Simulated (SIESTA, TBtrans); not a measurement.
# Green-function transport: 9 atomic layers of GaP(001), P-terminated, between Fe(100) leads (relaxed at zero bias, lead layers held)

Aim: how much does the transmission of 9 atomic layers of GaP(001), P-terminated, between Fe(100) leads (relaxed at zero bias, lead layers held) hang on the level of theory, and what does each level cost? The current runs along the third cell vector; the first and last atoms are layers of the leads.

Program: SIESTA 5.4.2 and TBtrans 5.4.2. Level of theory: PBE, numerical atomic orbitals (DZP), PseudoDojo norm-conserving files converted to PSML; other levels are named step by step, in the first sound run; inputs show where later runs differ. Results are calculated unless marked as measured.

### 1. The starting structure

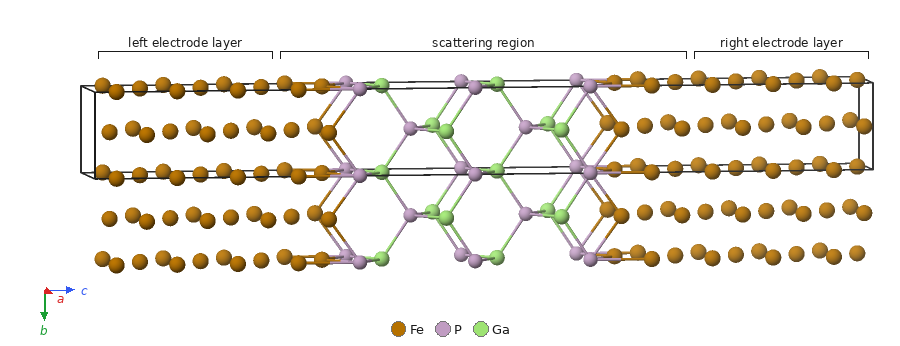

The cell as given, from the side, with the c axis across the page (iron orange, phosphorus pink, gallium green). 1×2×1 cells are drawn. Some periodic images of atoms are drawn too.

The cell holds 43 atoms: 34 Fe, 5 P and 4 Ga. Its edges and angles: a = 4.002 Å, b = 4.002 Å, c = 36.286 Å, α = 90.0°, β = 90.0°, γ = 90.0°. Regions: left electrode layer, 12 atoms (12 Fe); scattering region, 19 atoms (10 Fe, 5 P and 4 Ga); right electrode layer, 12 atoms (12 Fe). The structure's axis is c.

### 2. Relaxation with the leads held

Contact distances set the coupling to the leads, so they are relaxed before any transport step; the lead layers are held so that they stay copies of the electrode cell.

File RELAX.fdf:

```
SystemLabel RELAX
NumberOfAtoms 43
NumberOfSpecies 3
%block ChemicalSpeciesLabel
  1 26 Fe
  2 15 P
  3 31 Ga
%endblock ChemicalSpeciesLabel
LatticeConstant 1.0 Ang
%block LatticeVectors
  4.002224 0.000000 0.000000
  0.000000 4.002224 0.000000
  0.000000 0.000000 36.285825
%endblock LatticeVectors
AtomicCoordinatesFormat Ang
%block AtomicCoordinatesAndAtomicSpecies
  0.000000 0.000000 0.707500 1
  2.001112 2.001112 0.707500 1
  2.001112 0.000000 2.122500 1
  0.000000 2.001112 2.122500 1
  0.000000 0.000000 3.537500 1
  2.001112 2.001112 3.537500 1
  2.001112 0.000000 4.952500 1
  0.000000 2.001112 4.952500 1
  0.000000 0.000000 6.367500 1
  2.001112 2.001112 6.367500 1
  2.001112 0.000000 7.782500 1
  0.000000 2.001112 7.782500 1
  0.000000 0.000000 9.197500 1
  2.001112 2.001112 9.197500 1
  2.001112 0.000000 10.612500 1
  0.000000 2.001112 10.612500 1
  0.000000 0.000000 12.060412 2
  2.001112 0.000000 13.404162 3
  2.001112 2.001112 14.747912 2
  0.000000 2.001112 16.091662 3
  0.000000 0.000000 17.435412 2
  2.001112 0.000000 18.779162 3
  2.001112 2.001112 20.122912 2
  0.000000 2.001112 21.466662 3
  0.000000 0.000000 22.810412 2
  2.001112 0.000000 24.258325 1
  0.000000 2.001112 24.258325 1
  0.000000 0.000000 25.673325 1
  2.001112 2.001112 25.673325 1
  2.001112 0.000000 27.088325 1
  0.000000 2.001112 27.088325 1
  0.000000 0.000000 28.503325 1
  2.001112 2.001112 28.503325 1
  2.001112 0.000000 29.918325 1
  0.000000 2.001112 29.918325 1
  0.000000 0.000000 31.333325 1
  2.001112 2.001112 31.333325 1
  2.001112 0.000000 32.748325 1
  0.000000 2.001112 32.748325 1
  0.000000 0.000000 34.163325 1
  2.001112 2.001112 34.163325 1
  2.001112 0.000000 35.578325 1
  0.000000 2.001112 35.578325 1
%endblock AtomicCoordinatesAndAtomicSpecies
%block DM.InitSpin
  1 2.50
  2 2.50
  3 2.50
  4 2.50
  5 2.50
  6 2.50
  7 2.50
  8 2.50
  9 2.50
  10 2.50
  11 2.50
  12 2.50
  13 2.50
  14 2.50
  15 2.50
  16 2.50
  26 2.50
  27 2.50
  28 2.50
  29 2.50
  30 2.50
  31 2.50
  32 2.50
  33 2.50
  34 2.50
  35 2.50
  36 2.50
  37 2.50
  38 2.50
  39 2.50
  40 2.50
  41 2.50
  42 2.50
  43 2.50
%endblock DM.InitSpin
XC.Functional GGA
XC.Authors PBE
PAO.BasisSize DZP
PAO.EnergyShift 0.01 Ry
PAO.SplitNorm 0.15
Mesh.Cutoff 200 Ry
ElectronicTemperature 1200 K
Spin polarized
MaxSCFIterations 100
SCF.MustConverge false
SCF.DM.Tolerance 0.001
SCF.H.Tolerance 0.01 eV
SCF.Mixer.Method Pulay
SCF.Mixer.Weight 0.1
SCF.Mixer.History 8
WriteMullikenPop 1
%block kgrid.MonkhorstPack
  3 0 0 0.0
  0 3 0 0.0
  0 0 1 0.0
%endblock kgrid.MonkhorstPack
MD.TypeOfRun Broyden
MD.Steps 14
MD.MaxForceTol 0.1 eV/Ang
MD.MaxDispl 0.15 Ang
Geometry.Must.Converge false
WriteForces true
WriteMDXmol true
%block Geometry.Constraints
  atom [1 -- 12]
  atom [32 -- 43]
%endblock Geometry.Constraints
```

Run with:

```console
$ OMP_NUM_THREADS=1 mpirun -n 4 siesta RELAX.fdf > relax.out
```

The program printed:

```text
[set-up: chosen lines alone; mixer, timer, moment and ruler lines and repeats of a warning are left out throughout]
                           *  WELCOME TO SIESTA  *
reinit: Reading from file RELAX.fdf
reinit: System Label: RELAX
Semicore shell(s) with  8 electrons included in the valence for Fe
Semicore shell(s) with 10 electrons included in the valence for Ga
%block PAO.Basis                 # Define Basis set
# WARNING: This information might be incomplete!
Fe                    5                    # Species label, number of l-shells
 n=3   0   1                         # n, l, Nzeta
   2.379
   1.000
 n=4   0   2                         # n, l, Nzeta
   6.575      4.796
   1.000      1.000
 n=3   1   1                         # n, l, Nzeta
   2.635
   1.000
 n=4   1   1                         # n, l, Nzeta
   6.575
   1.000
 n=3   2   2                         # n, l, Nzeta
   4.098      2.575
   1.000      1.000
P                     2                    # Species label, number of l-shells
 n=3   0   2                         # n, l, Nzeta
   4.859      3.414
   1.000      1.000
 n=3   1   2 P   1                   # n, l, Nzeta, Polarization, NzetaPol
   6.081      4.321
   1.000      1.000
Ga                    4                    # Species label, number of l-shells
 n=4   0   2                         # n, l, Nzeta
   5.761      4.135
   1.000      1.000
 n=4   1   2                         # n, l, Nzeta
   7.969      5.866
   1.000      1.000
 n=3   2   1                         # n, l, Nzeta
   3.094
   1.000
 n=4   2   1                         # n, l, Nzeta
   7.969
   1.000
%endblock PAO.Basis
siesta: System type = bulk
initatomlists: Number of atoms, orbitals, and projectors:     43   783   774
redata: Spin configuration                          = collinear
redata: Mesh Cutoff                                 =   200.0000 Ry
redata: Max. number of SCF Iter                     =      100
Total number of electrons:   621.000000
siesta: k-grid: Number of k-points = 5
  [ 1 -- 12 ]
  [ 32 -- 43 ]
                        Begin Broyden opt. move =      0
Attempting to read DM from file... Failed...
InitMesh: MESH = 36 x 36 x 320 = 414720
InitMesh: Mesh cutoff (required, used) =   200.000   214.945 Ry
[...]
iscf     Eharris(eV)        E_KS(eV)     FreeEng(eV)     dDmax    Ef(eV) dHmax(eV)
   scf:    1  -124281.882436  -124928.239599  -124929.639854  0.686664 -2.287930 79.688824
   scf:    2    76435.466124   -59418.536462   -59419.950159  0.904359 -4.960537**********
   scf:    3   -47548.853389  -114445.408239  -114447.398616  0.968060 -3.355993742.351001
   scf:    4  -125178.206599  -124474.823882  -124476.196579  0.660891 -3.173515127.925739
   scf:    5  -125006.519030  -125049.562997  -125050.770880  0.320171 -3.319638 77.995154
   scf:    6  -125088.318848  -125133.667347  -125134.862561  0.083968 -3.334390 30.926145
   scf:    7  -125014.839344  -125124.570906  -125125.739991  0.293275 -3.574583 47.598630
   scf:    8  -125021.001850  -125118.705803  -125119.856681  0.174184 -3.773804 53.050729
   scf:    9  -125184.068784  -125172.017178  -125173.209856  0.103968 -4.107002 19.709388
   scf:   10  -125167.974236  -125183.442715  -125184.678101  0.106597 -4.151585  8.599895
   scf:   11  -125162.473056  -125181.125310  -125182.329195  0.120600 -4.269991 17.239901
   scf:   12  -125184.312808  -125183.834654  -125185.030910  0.014120 -4.325296 11.745481
[... 130 or more further cycles, with the geometry moves between them ...]
   scf:   11  -125191.347132  -125191.368385  -125192.438718  0.002390 -4.349515  0.655233
   scf:   12  -125191.364824  -125191.373293  -125192.444184  0.002319 -4.349491  0.353956
   scf:   13  -125191.371420  -125191.374663  -125192.445088  0.000795 -4.349522  0.244026
   scf:   14  -125191.370714  -125191.374493  -125192.444923  0.001241 -4.349363  0.222531
   scf:   15  -125191.375959  -125191.376019  -125192.446606  0.000667 -4.349479  0.044779
   scf:   16  -125191.375816  -125191.375990  -125192.446635  0.000259 -4.349527  0.029476
   scf:   17  -125191.375732  -125191.375957  -125192.446603  0.000177 -4.349584  0.045127
   scf:   18  -125191.376067  -125191.376057  -125192.446686  0.000133 -4.349581  0.020319
   scf:   19  -125191.376016  -125191.376041  -125192.446702  0.000088 -4.349649  0.010020
   scf:   20  -125191.376025  -125191.376035  -125192.446714  0.000165 -4.349736  0.012477
   scf:   21  -125191.376018  -125191.376027  -125192.446720  0.000074 -4.349779  0.012387
   scf:   22  -125191.376000  -125191.376015  -125192.446724  0.000071 -4.349812  0.008946
SCF Convergence by DM+H criterion
max |DM_out - DM_in|         :     0.0000706062
max |H_out - H_in|      (eV) :     0.0089461584
SCF cycle converged after 22 iterations
[...]
siesta: E_KS(eV) =          -125191.3760
[...]
Max    0.097554    constrained
[...]
[... cut ...]
[...]
outcoor: Relaxed atomic coordinates (Ang):
[...]
siesta: Final energy (eV):
siesta:  Band Struct. =  -20816.765084
siesta:       Kinetic =   60499.206781
siesta:       Hartree =  323024.648413
siesta:         Edftu =       0.000000
siesta:       Eso     =       0.000000
siesta:    Ext. field =       0.000000
siesta:         Exch. =  -17976.391154
siesta:         Corr. =   -1042.519948
siesta:     Bulk bias =       0.000000
siesta:   Exch.-corr. =  -19018.911102
siesta:  Ion-electron = -709066.649297
siesta:       Ion-ion =  219370.329191
siesta:       Ekinion =       0.000000
siesta: D3 dispersion =       0.000000
siesta:         Total = -125191.376015
siesta:         Fermi =      -4.349812
[...]
WARNING: BASIS_ENTHALPY and BASIS_HARRIS_ENTHALPY files are deprecated. They will be removed in future releases.
[...]
Job completed
Job completed
```

The job ended after 42 min (4 MPI ranks of Arm Neoverse V2, shared host; peak memory 1.3 GiB).

Step by step:

```
step  energy less that of the first step (eV)
   1                                   0.0000
   2                                  -0.1872
   3                                  -0.7134
   4                                  -0.7288
   5                                  -0.8476
   7                                  -0.8691
   8                                  -0.8813
   9                                  -0.8807
  10                                  -0.8922
  11                                  -0.8949
```

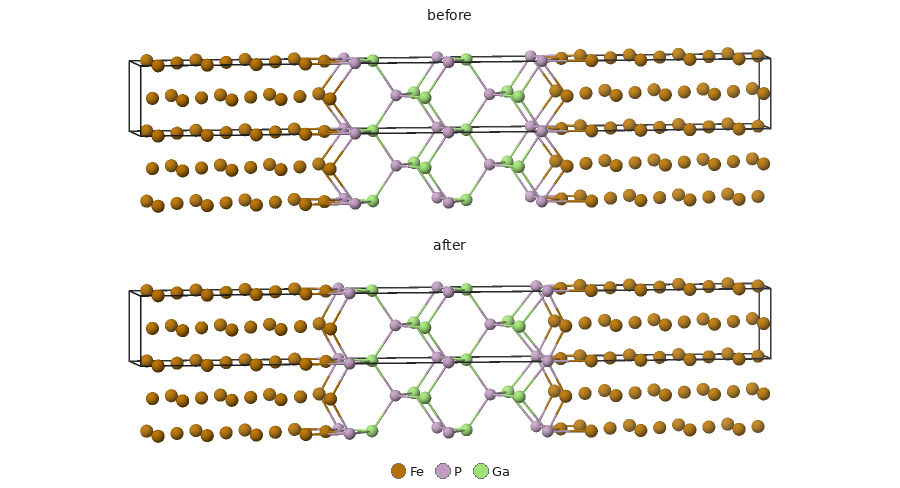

Before and after, at one scale.

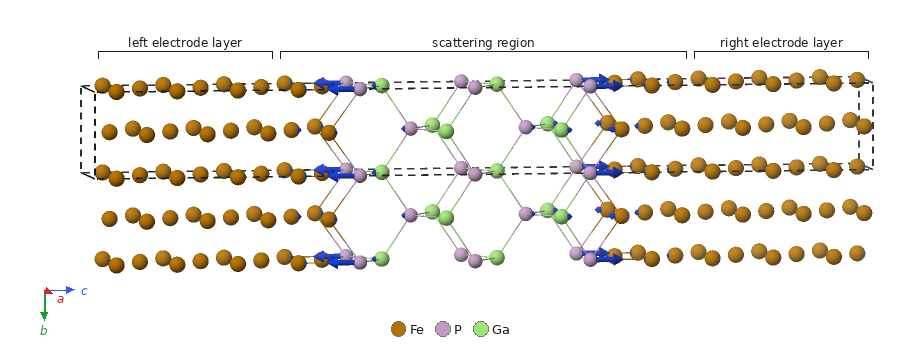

Displacements in the relaxation, exaggerated; the longest in the cell stands for 0.33 Å. 1×2×1 cells are drawn. Some periodic images of atoms are drawn too.

The atoms that moved most (Å):

```
atom     dx     dy      dz  length
 P25  0.000  0.000   0.327   0.327
 P17  0.000  0.000  -0.320   0.320
Fe15  0.000  0.000   0.080   0.080
Fe27  0.000  0.000  -0.077   0.077
Ga24  0.000  0.000   0.052   0.052
Fe29  0.000  0.000  -0.049   0.049
Ga18  0.000  0.000  -0.048   0.048
 P23  0.000  0.000   0.043   0.043
```

Numbers from this step:

```
free energy                            : -125192.4467 eV
Fermi energy                           : -4.350 eV
orbitals                               : 783
largest force component on a free atom : 0.09755 eV/Å
geometry steps                         : 12
```

Mulliken moment by element, in μB:

```
element  atoms   mean  spread (r.m.s.)  least  largest
     Fe     34   2.24             0.10   1.93     2.40
      P      5  -0.05             0.05  -0.11    -0.01
     Ga      4  -0.04             0.03  -0.07     0.00
```

The atoms farthest from the mean of their element:

```
atom        x, y, z (Å)  Mulliken moment (μB)
Fe27  0.00, 2.00, 24.18                  1.93
Fe15  2.00, 0.00, 10.69                  1.95
Fe14   2.00, 2.00, 9.24                  2.40
Fe13   0.00, 0.00, 9.22                  2.40
Fe29  2.00, 2.00, 25.62                  2.39
Fe28  0.00, 0.00, 25.65                  2.39
Fe30  2.00, 0.00, 27.06                  2.36
Fe12   0.00, 2.00, 7.78                  2.35
```

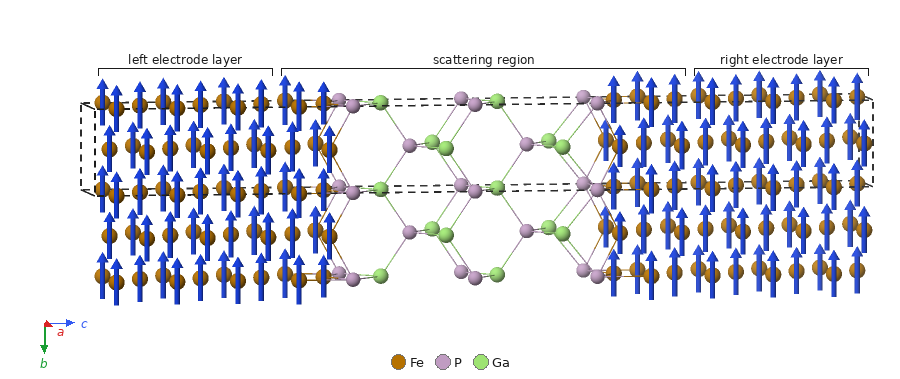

Mulliken moment as arrows, the longest 2.4 μB. Up and down stand for the sign. Arrows give size and sign along the axis of quantisation, drawn up and down the page. 1×2×1 cells are drawn. Some periodic images of atoms are drawn too.

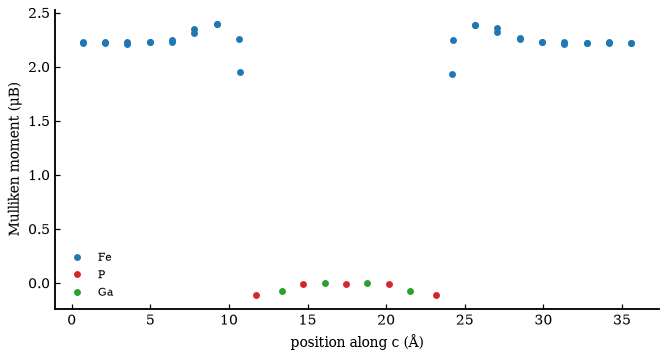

Mulliken moment along the cell.

The path lists 10 of the run's 12 geometries, picked evenly, with step numbers rebuilt afterwards that can be off by one. From the first geometry to the last the energy changes by -0.901 eV.

[end of part 1 of 4]

[Logs are printed without paths, hosts, clocks, repeated set-up lines and the standing remarks that a program may print on its own settings, such as how far it seeks lower states.]

[Hosts, paths, dates, database ids (printed as entryN), source tags and the programs' standing remarks are cut or masked in the printed files.]

[The hand estimate by Mott's formula is printed only where it lies within 25 % of the full integral.]
